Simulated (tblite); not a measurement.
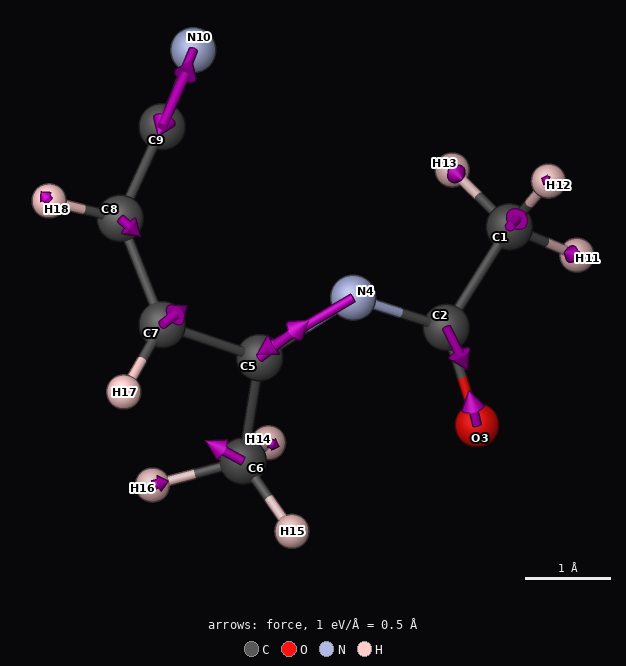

Starting geometry of C$_{7}$H$_{8}$N$_{2}$O with the computed forces as purple arrows. A ball-and-stick model, seen at a tilt.

Level of theory: GFN2-xTB geometry optimisation, gas phase in tblite. 

Question: Is this structure relaxed? If not, where do the atoms go?

Answer: It isn't relaxed: the largest force vector, on N4, is 2.68 eV/Å. The final displacements have little in common with the starting forces (cosine between the two patterns 0.10). The energy falls by 35.5 kJ/mol in 161 geometry steps. The atom that moves furthest after the best rigid fit is N10 (1.48 Å). By element the largest moves are N 1.48 Å, H 1.40 Å, O 1.17 Å, C 0.92 Å. Among the contacts that change: N4–C5 1.312 → 1.261 Å, C5–C7 1.490 → 1.462 Å, C1–C2 1.492 → 1.513 Å, C2–N4 1.377 → 1.356 Å. Among the angles between lasting bonds that change: C2–N4–C5 119.7° → 136.7°, C8–C9–N10 177.9° → 174.3°, C7–C8–H18 119.0° → 121.8°. Among other motions, groups turn about C5–C6 by about 50°, C5–C7 by about 35°, C2–N4 by about 30°.

The GFN2-xTB geometry optimisation behind this (18 atoms in its input) needed 1.2 s (wall time) on one thread of AMD EPYC 9R45, with a peak memory of 0.18 GiB. The host was shared with other jobs, which can slow a run.
